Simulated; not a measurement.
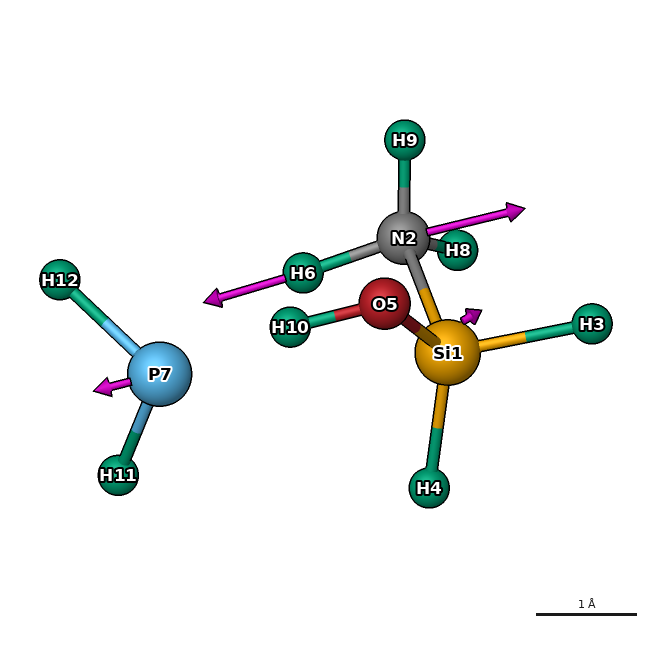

Arrows show the forces on the atoms, 0.8 Å of arrow for 1 eV/Å; forces under a tenth of the largest aren't drawn. Level of theory: PBE0-D4/def2-SVP.

On which atom is the force largest, and how large is it?

Answer. On N2: 1.31 eV/Å.

Along which bond is the force strongest?

Answer. N2–H6, now 1.075 Å: the forces push its atoms apart, so a first step downhill lengthens it.

List the force components in the frame of the picture (x right, y up, z towards the viewer), in eV/Å.

| atom | Fx | Fy | Fz |
| --- | --- | --- | --- |
| Si1 | 0.26 | 0.15 | −0.11 |
| N2 | 1.25 | 0.30 | 0.24 |
| H3 | 0.00 | 0.00 | 0.00 |
| H4 | 0.00 | 0.00 | 0.00 |
| O5 | 0.00 | 0.00 | 0.00 |
| H6 | −1.05 | −0.31 | −0.19 |
| P7 | −0.49 | −0.13 | 0.05 |
| H8 | 0.00 | 0.00 | 0.00 |
| H9 | 0.00 | 0.00 | 0.00 |
| H10 | 0.00 | 0.00 | 0.00 |
| H11 | 0.01 | 0.01 | 0.01 |
| H12 | 0.02 | −0.02 | 0.01 |

The PBE0-D4/def2-SVP run behind this (12 atoms in its input) needed 55 s of wall time on 4 threads of Arm Neoverse V2. Command: `dft run in.yaml --threads 4 --pin off --events-out ev --progress --plain --max-ram 9574MiB`. The host was shared, and the program was a development build.
